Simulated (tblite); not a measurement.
# Geometry relaxation, with input and output: C$_{3}$H$_{8}$ (charge +1) (part 1 of 2)

System: C$_{3}$H$_{8}$, charge +1, multiplicity 2.
Method: GFN2-xTB geometry optimisation, gas phase (tblite 0.8.0).

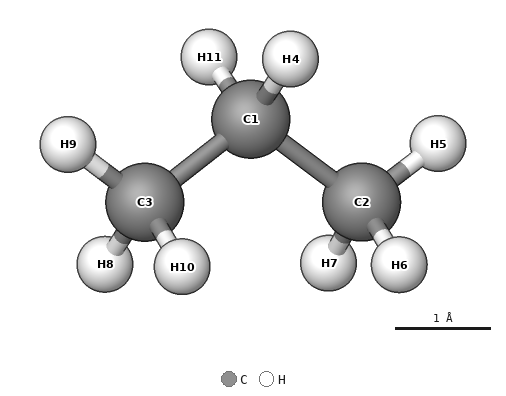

**Figure 1.** The starting structure (ball-and-stick view, seen at a tilt; atoms are numbered from 1 in the order of the input). Bond lengths as drawn: C–C 1.53 to 1.54 Å and C–H 1.04 to 1.13 Å.

Summary

```tsv
quantity	value
outcome	converged
total energy	−271.3166 eV
hardware	1 CPU thread, shared host
peak memory	0.32 GiB
```

Input
```
{"job": {"kind": "relax", "xc": "GFN2-xTB", "basis": "xTB"}, "charge": 1, "multiplicity": 2}
C     -0.232500     0.125000    -0.286100
C     -0.945100     1.256300     0.483700
C     -1.135300    -1.103900    -0.392900
H     -0.041800     0.518600    -1.319800
H     -0.304400     2.142000     0.572000
H     -1.903000     1.527600     0.032500
H     -1.148000     0.931200     1.528300
H     -1.363600    -1.506100     0.604500
H     -0.668400    -1.894900    -0.995400
H     -2.122200    -0.839700    -0.864200
H      0.684600    -0.199500     0.076700
```

The first line tells a small driver script what to run in tblite; the rest is the geometry in Å.

Launch command:
```bash
OMP_NUM_THREADS=1 python <driver script> task.json out
```

The program's output
```
step      E/eV     max force
  0    -271.03712    4.062
  1    -271.22576    0.562
  2    -271.24760    0.544
  3    -271.27556    0.348
  4    -271.28381    0.297
  5    -271.29366    0.231
  6    -271.29796    0.222
  7    -271.30186    0.130
  8    -271.30349    0.112
  9    -271.30518    0.147
 10    -271.30680    0.175
 11    -271.30840    0.140
 12    -271.30966    0.114
 13    -271.31070    0.093
 14    -271.31164    0.085
 15    -271.31229    0.074
 16    -271.31257    0.043
 17    -271.31272    0.032
 18    -271.31288    0.039
 19    -271.31304    0.041
 20    -271.31315    0.028
 21    -271.31321    0.020
 22    -271.31325    0.017
 23    -271.31329    0.019
 24    -271.31333    0.012
 25    -271.31334    0.006
 26    -271.26947    0.790
 27    -271.30265    0.354
 28    -271.31364    0.249
 29    -271.31562    0.134
 30    -271.31632    0.046
 31    -271.31639    0.026
 32    -271.31651    0.023
 33    -271.31656    0.023
 34    -271.31658    0.013
 35    -271.31659    0.012
 36    -271.31660    0.011
 37    -271.31661    0.008
```

Trajectory as extended XYZ (Å, eV, eV/Å), 38 frames, from step=0 to step=37
```
11
Properties=species:S:1:pos:R:3:forces:R:3 step=0 energy=-271.03712
C    -0.2325    0.1250   -0.2861   -4.0340   0.4580  -0.1180
C    -0.9451    1.2563    0.4837    1.4240  -0.4900  -0.2120
C    -1.1353   -1.1039   -0.3929    0.2920   0.5910  -0.8850
H    -0.0418    0.5186   -1.3198    0.2420  -0.1090   0.3470
H    -0.3044    2.1420    0.5720   -0.1540  -0.1460  -0.1510
H    -1.9030    1.5276    0.0325    0.0040  -0.0880   0.2000
H    -1.1480    0.9312    1.5283   -0.1570   0.0920  -0.4520
H    -1.3636   -1.5061    0.6045   -0.1680  -0.0130  -0.1980
H    -0.6684   -1.8949   -0.9954   -0.0840   0.1780   0.2620
H    -2.1222   -0.8397   -0.8642    0.5790  -0.2720   0.5710
H     0.6846   -0.1995    0.0767    2.0560  -0.2020   0.6370
11
Properties=species:S:1:pos:R:3:forces:R:3 step=1 energy=-271.22576
C    -0.2902    0.1316   -0.2877   -0.2610  -0.1450   0.0180
C    -0.9248    1.2493    0.4807    0.1020  -0.0720   0.1560
C    -1.1311   -1.0955   -0.4056   -0.2190  -0.0920  -0.0460
H    -0.0383    0.5171   -1.3148    0.2050  -0.1510   0.3840
H    -0.3066    2.1399    0.5698    0.0930  -0.0330  -0.2100
H    -1.9030    1.5264    0.0353    0.3080  -0.0940   0.3590
H    -1.1502    0.9325    1.5218   -0.1570   0.0850  -0.3870
H    -1.3660   -1.5063    0.6016   -0.1160   0.1100  -0.4540
H    -0.6696   -1.8923   -0.9916    0.0360   0.1590   0.0640
H    -2.1139   -0.8436   -0.8560    0.2020  -0.2550   0.3190
H     0.7140   -0.2024    0.0858   -0.1940   0.4870  -0.2020
11
Properties=species:S:1:pos:R:3:forces:R:3 step=2 energy=-271.24760
C    -0.2980    0.1298   -0.2876   -0.0340  -0.0990   0.0370
C    -0.9218    1.2477    0.4828    0.0800  -0.0140   0.0430
C    -1.1341   -1.0963   -0.4071   -0.0460  -0.0910  -0.0030
H    -0.0350    0.5147   -1.3087    0.1870  -0.1270   0.2920
H    -0.3054    2.1392    0.5665    0.1210  -0.0330  -0.1970
H    -1.8983    1.5249    0.0410    0.2140  -0.0510   0.3010
H    -1.1528    0.9339    1.5156   -0.1700   0.0310  -0.1820
H    -1.3679   -1.5046    0.5946   -0.1410   0.0360  -0.2860
H    -0.6691   -1.8898   -0.9904    0.0580   0.1000   0.0080
H    -2.1103   -0.8477   -0.8507   -0.0250  -0.1980   0.1840
H     0.7130   -0.1952    0.0834   -0.2440   0.4460  -0.1950
11
Properties=species:S:1:pos:R:3:forces:R:3 step=3 energy=-271.27556
C    -0.3114    0.1257   -0.2862    0.2110   0.0310   0.0500
C    -0.9142    1.2454    0.4854    0.0470   0.0440  -0.0690
C    -1.1372   -1.0993   -0.4098    0.1300  -0.0030   0.0040
H    -0.0250    0.5079   -1.2926    0.1450  -0.0520   0.0280
H    -0.3000    2.1372    0.5562    0.1780  -0.0210  -0.1490
H    -1.8869    1.5217    0.0569   -0.0430   0.0590   0.1200
H    -1.1615    0.9361    1.5037   -0.1460  -0.0460   0.1690
H    -1.3751   -1.5022    0.5785   -0.1720  -0.1340   0.1000
H    -0.6666   -1.8839   -0.9889    0.1230  -0.0530  -0.1200
H    -2.1082   -0.8587   -0.8390   -0.3300  -0.1000  -0.0470
H     0.7063   -0.1732    0.0752   -0.1430   0.2760  -0.0860
11
Properties=species:S:1:pos:R:3:forces:R:3 step=4 energy=-271.28381
C    -0.3133    0.1249   -0.2851    0.1430   0.0610   0.0190
C    -0.9110    1.2451    0.4854    0.0030   0.0520  -0.0120
C    -1.1366   -1.1002   -0.4108    0.0620  -0.0070  -0.0040
H    -0.0195    0.5050   -1.2871    0.1230  -0.0220  -0.0680
H    -0.2956    2.1363    0.5507    0.1760  -0.0240  -0.1170
H    -1.8840    1.5217    0.0637   -0.1020   0.0900   0.0570
H    -1.1664    0.9362    1.5022   -0.0960  -0.0320   0.1800
H    -1.3800   -1.5035    0.5749   -0.1430  -0.1510   0.1380
H    -0.6639   -1.8828   -0.9903    0.1160  -0.0580  -0.1220
H    -2.1121   -0.8638   -0.8358   -0.2750  -0.0900  -0.0660
H     0.7026   -0.1622    0.0715   -0.0050   0.1820  -0.0040
11
Properties=species:S:1:pos:R:3:forces:R:3 step=5 energy=-271.29366
C    -0.3142    0.1253   -0.2835   -0.0580   0.0580  -0.0440
C    -0.9068    1.2458    0.4864   -0.0710   0.0550   0.0790
C    -1.1359   -1.1016   -0.4126   -0.0630  -0.0470   0.0030
H    -0.0094    0.5007   -1.2817    0.0700   0.0110  -0.1580
H    -0.2856    2.1344    0.5407    0.1320  -0.0450  -0.0540
H    -1.8825    1.5238    0.0741   -0.1210   0.1160  -0.0090
H    -1.1747    0.9360    1.5034    0.0030   0.0180   0.1130
H    -1.3896   -1.5086    0.5726   -0.0620  -0.1200   0.0710
H    -0.6578   -1.8825   -0.9946    0.0560   0.0000  -0.0670
H    -2.1221   -0.8731   -0.8325   -0.0810  -0.0870  -0.0510
H     0.6989   -0.1435    0.0671    0.1950   0.0410   0.1170
11
Properties=species:S:1:pos:R:3:forces:R:3 step=6 energy=-271.29796
C    -0.3151    0.1263   -0.2836   -0.1050   0.0290  -0.0550
C    -0.9064    1.2471    0.4881   -0.0820   0.0360   0.0750
C    -1.1367   -1.1032   -0.4131   -0.0830  -0.0510   0.0100
H    -0.0037    0.4990   -1.2819    0.0280   0.0070  -0.1390
H    -0.2789    2.1327    0.5353    0.0830  -0.0600  -0.0160
H    -1.8838    1.5267    0.0786   -0.0870   0.1170  -0.0150
H    -1.1784    0.9363    1.5059    0.0480   0.0480   0.0610
H    -1.3948   -1.5129    0.5727   -0.0140  -0.0860   0.0040
H    -0.6541   -1.8822   -0.9977    0.0090   0.0420  -0.0230
H    -2.1280   -0.8787   -0.8320    0.0250  -0.0880  -0.0340
H     0.7003   -0.1344    0.0671    0.1790   0.0040   0.1310
11
Properties=species:S:1:pos:R:3:forces:R:3 step=7 energy=-271.30186
C    -0.3173    0.1278   -0.2847   -0.0800  -0.0100  -0.0330
C    -0.9079    1.2492    0.4910   -0.0550  -0.0010   0.0160
C    -1.1388   -1.1058   -0.4133   -0.0430  -0.0220   0.0130
H     0.0023    0.4973   -1.2851   -0.0290  -0.0180  -0.0600
H    -0.2706    2.1298    0.5298    0.0170  -0.0720   0.0230
H    -1.8869    1.5322    0.0827   -0.0260   0.1070  -0.0010
H    -1.1809    0.9375    1.5100    0.0800   0.0750   0.0080
H    -1.4003   -1.5189    0.5730    0.0300  -0.0460  -0.0590
H    -0.6505   -1.8811   -1.0012   -0.0340   0.0700   0.0180
H    -2.1335   -0.8860   -0.8324    0.1000  -0.0800  -0.0210
H     0.7045   -0.1253    0.0696    0.0410  -0.0010   0.0950
11
Properties=species:S:1:pos:R:3:forces:R:3 step=8 energy=-271.30349
C    -0.3188    0.1283   -0.2857   -0.0360  -0.0180  -0.0070
C    -0.9096    1.2501    0.4922   -0.0260  -0.0170  -0.0260
C    -1.1400   -1.1071   -0.4130    0.0050   0.0040   0.0100
H     0.0038    0.4965   -1.2877   -0.0520  -0.0350  -0.0050
H    -0.2672    2.1273    0.5283   -0.0060  -0.0640   0.0320
H    -1.8888    1.5364    0.0839    0.0060   0.0920   0.0130
H    -1.1803    0.9393    1.5122    0.0770   0.0740  -0.0070
H    -1.4017   -1.5222    0.5725    0.0370  -0.0330  -0.0610
H    -0.6496   -1.8796   -1.0024   -0.0320   0.0540   0.0170
H    -2.1342   -0.8901   -0.8334    0.0860  -0.0670  -0.0240
H     0.7067   -0.1222    0.0724   -0.0590   0.0110   0.0570
11
Properties=species:S:1:pos:R:3:forces:R:3 step=9 energy=-271.30518
C    -0.3210    0.1285   -0.2867    0.0090  -0.0130   0.0220
C    -0.9118    1.2506    0.4926    0.0070  -0.0180  -0.0550
C    -1.1409   -1.1082   -0.4124    0.0520   0.0210   0.0020
H     0.0041    0.4949   -1.2904   -0.0670  -0.0500   0.0440
H    -0.2640    2.1236    0.5276   -0.0130  -0.0400   0.0300
H    -1.8907    1.5424    0.0853    0.0320   0.0680   0.0260
H    -1.1780    0.9425    1.5143    0.0580   0.0610  -0.0130
H    -1.4023   -1.5263    0.5710    0.0350  -0.0240  -0.0370
H    -0.6495   -1.8771   -1.0033   -0.0060   0.0140  -0.0030
H    -2.1332   -0.8953   -0.8350    0.0370  -0.0420  -0.0320
H     0.7076   -0.1191    0.0764   -0.1440   0.0230   0.0170
11
Properties=species:S:1:pos:R:3:forces:R:3 step=10 energy=-271.30680
C    -0.3234    0.1285   -0.2873    0.0290  -0.0010   0.0390
C    -0.9137    1.2508    0.4921    0.0280   0.0010  -0.0540
C    -1.1409   -1.1089   -0.4120    0.0680   0.0150  -0.0120
H     0.0031    0.4924   -1.2922   -0.0720  -0.0530   0.0670
H    -0.2610    2.1192    0.5273   -0.0040  -0.0030   0.0210
H    -1.8919    1.5498    0.0873    0.0430   0.0400   0.0300
H    -1.1746    0.9470    1.5161    0.0340   0.0390  -0.0130
H    -1.4023   -1.5308    0.5687    0.0300  -0.0170  -0.0030
H    -0.6493   -1.8744   -1.0042    0.0310  -0.0300  -0.0290
H    -2.1315   -0.9014   -0.8371   -0.0140  -0.0130  -0.0390
H     0.7058   -0.1154    0.0807   -0.1740   0.0220  -0.0060
11
Properties=species:S:1:pos:R:3:forces:R:3 step=11 energy=-271.30840
C    -0.3263    0.1285   -0.2873    0.0130   0.0070   0.0400
C    -0.9152    1.2511    0.4910    0.0360   0.0320  -0.0240
C    -1.1401   -1.1097   -0.4119    0.0460  -0.0140  -0.0290
H     0.0010    0.4885   -1.2928   -0.0650  -0.0420   0.0590
H    -0.2575    2.1145    0.5272    0.0170   0.0420   0.0070
H    -1.8922    1.5583    0.0902    0.0380   0.0140   0.0220
H    -1.1706    0.9526    1.5174    0.0080   0.0130  -0.0070
H    -1.4018   -1.5359    0.5659    0.0260  -0.0080   0.0260
H    -0.6483   -1.8721   -1.0059    0.0680  -0.0630  -0.0480
H    -2.1298   -0.9085   -0.8398   -0.0480   0.0130  -0.0380
H     0.7010   -0.1108    0.0854   -0.1400   0.0050  -0.0070
11
Properties=species:S:1:pos:R:3:forces:R:3 step=12 energy=-271.30966
C    -0.3290    0.1286   -0.2866   -0.0270   0.0050   0.0260
C    -0.9156    1.2520    0.4899    0.0300   0.0530   0.0140
C    -1.1389   -1.1108   -0.4126    0.0030  -0.0450  -0.0390
H    -0.0017    0.4846   -1.2920   -0.0510  -0.0210   0.0280
H    -0.2542    2.1115    0.5270    0.0360   0.0730  -0.0050
H    -1.8916    1.5655    0.0933    0.0230  -0.0010   0.0090
H    -1.1673    0.9573    1.5181   -0.0090  -0.0040   0.0010
H    -1.4010   -1.5401    0.5638    0.0250   0.0000   0.0310
H    -0.6462   -1.8712   -1.0081    0.0820  -0.0640  -0.0470
H    -2.1291   -0.9142   -0.8424   -0.0470   0.0230  -0.0280
H     0.6949   -0.1067    0.0890   -0.0650  -0.0200   0.0100
11
Properties=species:S:1:pos:R:3:forces:R:3 step=13 energy=-271.31070
C    -0.3319    0.1286   -0.2856   -0.0600  -0.0030   0.0060
C    -0.9153    1.2538    0.4894    0.0200   0.0560   0.0420
C    -1.1381   -1.1126   -0.4139   -0.0360  -0.0590  -0.0380
H    -0.0049    0.4810   -1.2907   -0.0360   0.0000  -0.0060
H    -0.2508    2.1106    0.5267    0.0430   0.0810  -0.0140
H    -1.8906    1.5712    0.0960    0.0050  -0.0040  -0.0030
H    -1.1648    0.9611    1.5185   -0.0180  -0.0100   0.0100
H    -1.3999   -1.5434    0.5625    0.0240   0.0030   0.0160
H    -0.6429   -1.8716   -1.0107    0.0730  -0.0410  -0.0280
H    -2.1292   -0.9184   -0.8450   -0.0260   0.0180  -0.0150
H     0.6886   -0.1037    0.0921    0.0110  -0.0420   0.0290
11
Properties=species:S:1:pos:R:3:forces:R:3 step=14 energy=-271.31164
C    -0.3354    0.1285   -0.2845   -0.0640  -0.0110  -0.0090
C    -0.9146    1.2564    0.4896    0.0110   0.0400   0.0510
C    -1.1379   -1.1153   -0.4158   -0.0530  -0.0480  -0.0250
H    -0.0087    0.4778   -1.2896   -0.0210   0.0170  -0.0290
H    -0.2471    2.1114    0.5262    0.0350   0.0660  -0.0210
H    -1.8896    1.5762    0.0983   -0.0050  -0.0010  -0.0080
H    -1.1629    0.9644    1.5191   -0.0230  -0.0070   0.0150
H    -1.3982   -1.5463    0.5616    0.0190   0.0010  -0.0080
H    -0.6385   -1.8729   -1.0135    0.0450  -0.0050   0.0000
H    -2.1298   -0.9217   -0.8477    0.0000   0.0000  -0.0010
H     0.6829   -0.1021    0.0954    0.0560  -0.0540   0.0350
11
Properties=species:S:1:pos:R:3:forces:R:3 step=15 energy=-271.31229
C    -0.3386    0.1282   -0.2837   -0.0330  -0.0100  -0.0120
C    -0.9139    1.2591    0.4905    0.0070   0.0140   0.0350
C    -1.1384   -1.1180   -0.4175   -0.0390  -0.0160  -0.0080
H    -0.0121    0.4759   -1.2894   -0.0110   0.0230  -0.0270
H    -0.2439    2.1134    0.5257    0.0150   0.0350  -0.0230
H    -1.8889    1.5798    0.0996   -0.0030   0.0040  -0.0030
H    -1.1619    0.9665    1.5200   -0.0220   0.0020   0.0150
H    -1.3965   -1.5483    0.5611    0.0100  -0.0060  -0.0250
H    -0.6345   -1.8740   -1.0155    0.0160   0.0240   0.0220
H    -2.1305   -0.9238   -0.8499    0.0110  -0.0180   0.0040
H     0.6795   -0.1023    0.0984    0.0500  -0.0510   0.0210
11
Properties=species:S:1:pos:R:3:forces:R:3 step=16 energy=-271.31257
C    -0.3400    0.1280   -0.2836    0.0010  -0.0030  -0.0040
C    -0.9135    1.2605    0.4914    0.0070  -0.0030   0.0130
C    -1.1392   -1.1193   -0.4184   -0.0120   0.0110   0.0030
H    -0.0139    0.4757   -1.2898   -0.0090   0.0190  -0.0100
H    -0.2426    2.1151    0.5252   -0.0010   0.0100  -0.0210
H    -1.8887    1.5811    0.0998    0.0070   0.0050   0.0040
H    -1.1619    0.9672    1.5208   -0.0190   0.0100   0.0100
H    -1.3955   -1.5491    0.5608    0.0010  -0.0130  -0.0250
H    -0.6325   -1.8742   -1.0160    0.0030   0.0300   0.0250
H    -2.1307   -0.9246   -0.8508    0.0040  -0.0250   0.0020
H     0.6789   -0.1038    0.0999    0.0170  -0.0390   0.0020
11
Properties=species:S:1:pos:R:3:forces:R:3 step=17 energy=-271.31272
C    -0.3405    0.1279   -0.2836    0.0200   0.0050   0.0040
C    -0.9132    1.2610    0.4921    0.0080  -0.0090  -0.0010
C    -1.1397   -1.1196   -0.4186    0.0070   0.0230   0.0070
H    -0.0148    0.4761   -1.2903   -0.0080   0.0150   0.0040
H    -0.2421    2.1160    0.5246   -0.0090  -0.0040  -0.0170
H    -1.8886    1.5817    0.0998    0.0140   0.0040   0.0090
H    -1.1623    0.9677    1.5214   -0.0150   0.0130   0.0050
H    -1.3951   -1.5497    0.5603   -0.0050  -0.0170  -0.0160
H    -0.6317   -1.8738   -1.0156    0.0020   0.0240   0.0180
H    -2.1308   -0.9253   -0.8512   -0.0050  -0.0240  -0.0010
H     0.6791   -0.1053    0.1005   -0.0080  -0.0290  -0.0120
11
Properties=species:S:1:pos:R:3:forces:R:3 step=18 energy=-271.31288
C    -0.3407    0.1279   -0.2835    0.0280   0.0110   0.0110
C    -0.9128    1.2614    0.4927    0.0070  -0.0090  -0.0120
C    -1.1402   -1.1195   -0.4188    0.0200   0.0260   0.0090
H    -0.0160    0.4767   -1.2907   -0.0060   0.0100   0.0170
H    -0.2416    2.1169    0.5236   -0.0120  -0.0140  -0.0110
H    -1.8881    1.5824    0.1002    0.0170   0.0020   0.0100
H    -1.1630    0.9685    1.5221   -0.0080   0.0150  -0.0010
H    -1.3947   -1.5507    0.5593   -0.0100  -0.0180  -0.0020
H    -0.6307   -1.8728   -1.0150    0.0050   0.0130   0.0060
H    -2.1310   -0.9267   -0.8516   -0.0140  -0.0180  -0.0050
H     0.6791   -0.1074    0.1010   -0.0260  -0.0180  -0.0230
11
Properties=species:S:1:pos:R:3:forces:R:3 step=19 energy=-271.31304
C    -0.3409    0.1281   -0.2832    0.0210   0.0120   0.0140
C    -0.9121    1.2618    0.4933    0.0020  -0.0040  -0.0160
C    -1.1404   -1.1191   -0.4189    0.0220   0.0160   0.0080
H    -0.0174    0.4774   -1.2907   -0.0020   0.0090   0.0240
H    -0.2411    2.1175    0.5221   -0.0100  -0.0170  -0.0020
H    -1.8872    1.5837    0.1010    0.0130   0.0000   0.0060
H    -1.1639    0.9699    1.5228    0.0010   0.0140  -0.0060
H    -1.3945   -1.5524    0.5580   -0.0130  -0.0150   0.0110
H    -0.6293   -1.8713   -1.0142    0.0100   0.0020  -0.0060
H    -2.1314   -0.9290   -0.8523   -0.0150  -0.0080  -0.0050
H     0.6784   -0.1099    0.1013   -0.0290  -0.0090  -0.0270
```

The GFN2-xTB geometry optimisation behind this (11 atoms in its input) took 0.08 s of wall time on one thread of Arm Neoverse V1. The machine was shared with other jobs, which can slow a run.
